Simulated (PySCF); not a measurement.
**Run report: BF, excited-state calculation**

The run: excited-state calculation of BF (Boron monofluoride). Method and program: TDDFT PBE0/def2-SVP, vertical, gas phase, core orbitals frozen in the response (PySCF 2.14.0).

The geometry comes from this level: PBE0-D3(BJ)/def2-SVP.

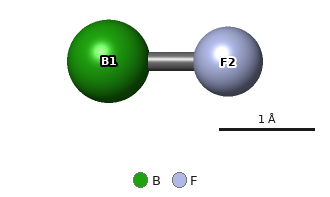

*The input geometry (ball-and-stick view, seen on its broad side; atoms are numbered from 1 in the order of the input).*

Bond lengths as drawn: B–F 1.26 Å.

The input
```
{"job": {"kind": "uv", "xc": "PBE0", "basis": "def2-SVP"}, "charge": 0, "multiplicity": 1}
B      0.654343    -0.087947     0.015738
F     -0.604623     0.000237    -0.037968
```

The first line tells a small driver script what to run in PySCF; the rest is the geometry in Å.

Run as:
```bash
OMP_NUM_THREADS=1 python <driver script> task.json out
```

Log
```
coarse grid: 2176 points
cycle   1  E = -124.3829250521  dE =  1.074e-01  |g| = 3.827e-01  |ddm| = 1.447e+00
cycle   2  E = -124.3365226917  dE =  4.640e-02  |g| = 6.560e-01  |ddm| = 5.664e-01
cycle   3  E = -124.4082263834  dE = -7.170e-02  |g| = 1.321e-02  |ddm| = 3.489e-01
cycle   4  E = -124.4082626367  dE = -3.625e-05  |g| = 2.244e-03  |ddm| = 1.193e-02
cycle   5  E = -124.4082634305  dE = -7.938e-07  |g| = 1.443e-04  |ddm| = 1.833e-03
final grid: 22816 points
cycle   6  E = -124.4270621444  dE = -2.526e-05  |g| = 1.870e-03  |ddm| = 1.120e-02
cycle   7  E = -124.4270615997  dE =  5.447e-07  |g| = 2.823e-03  |ddm| = 3.361e-03
cycle   8  E = -124.4270629541  dE = -1.354e-06  |g| = 1.336e-04  |ddm| = 1.569e-03
cycle   9  E = -124.4270629581  dE = -4.049e-09  |g| = 2.191e-05  |ddm| = 1.895e-04
cycle  10  E = -124.4270629583  dE = -1.296e-10  |g| = 5.776e-06  |ddm| = 4.121e-05
```

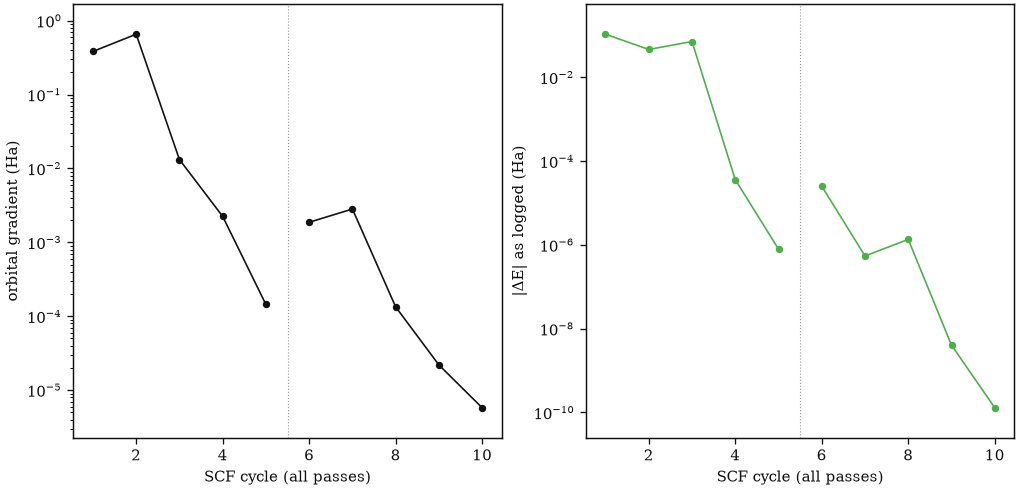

*Convergence of the self-consistent field: orbital gradient and size of the energy change against the SCF cycle. The dotted line marks the change from a coarse to the final integration grid.*

The first 5 cycles use a coarse grid, the final grid takes over at cycle 6, and the field converges after 10 cycles in all.

```
converged SCF energy = -124.4270629583

Static polarisability (au): isotropic 17.350, principal 15.602 18.224 18.224

Singlet excitations
state   eV       nm        f      main configurations
  1   6.2473    198.5   0.22772   H->L 0.75, H->L+1 0.25
  2   6.2473    198.5   0.22772   H->L+1 0.75, H->L 0.25
  3  10.0433    123.4   0.27878   H->L+2 0.97
  4  11.5220    107.6   0.00000   H-1->L 0.49, H-2->L+1 0.49
  5  11.7163    105.8   0.00000   H-2->L 0.45, H-1->L+1 0.45
  6  11.7163    105.8   0.00000   H-2->L+1 0.45, H-1->L 0.45
  7  13.9056     89.2   0.21250   H->L+4 0.58, H->L+5 0.36
  8  13.9056     89.2   0.21250   H->L+5 0.58, H->L+4 0.36
  9  13.9681     88.8   0.49852   H->L+3 0.78, H-2->L 0.10, H-1->L+1 0.10
 10  14.4675     85.7   0.02027   H-3->L 0.93

Triplet excitations (Tamm-Dancoff, eV): 3.1952 3.1952 8.5819 10.6671
```

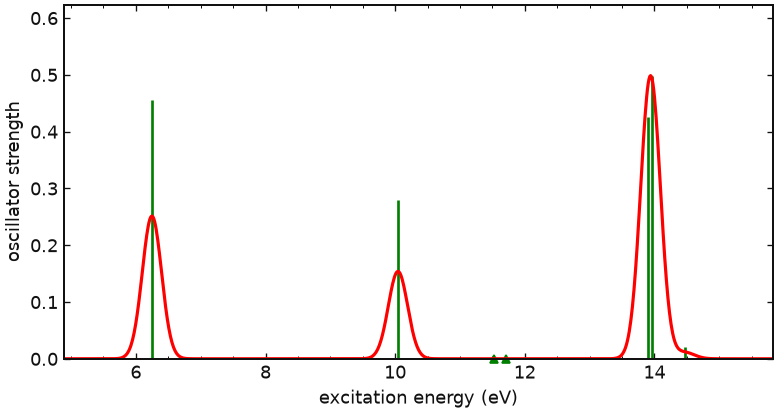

*Computed excitations as sticks (degenerate states added up, dark ones marked on the axis), with a Gaussian envelope of 0.35 eV full width at half maximum, scaled to the tallest.*

Of the 10 states the lowest lies at 6.25 eV (f = 0.228); the strongest line is at 13.97 eV, or 89 nm (f = 0.499).

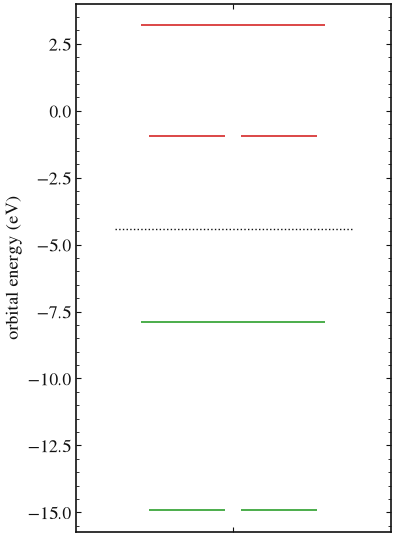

*Orbital energies near the frontier; the dotted line parts filled from empty levels, and levels within 0.02 eV of each other stand side by side.*

Highest filled −7.88 eV, lowest empty −0.93 eV, 6.95 eV apart.

Key numbers

```tsv
quantity	value
outcome	converged
total energy	−124.427063 hartree
HOMO	−7.88 eV
LUMO	−0.93 eV
dipole moment	1.20 D
mean polarisability	17.35 a.u.
lowest singlet excitation	6.25 eV
hardware	1 CPU thread, shared host
peak memory	0.22 GiB
```

Timing: the TDDFT PBE0/def2-SVP run behind this (2 atoms in its input) took 0.4 s on one thread of Intel Xeon Platinum 8375C. The machine was shared with other jobs.
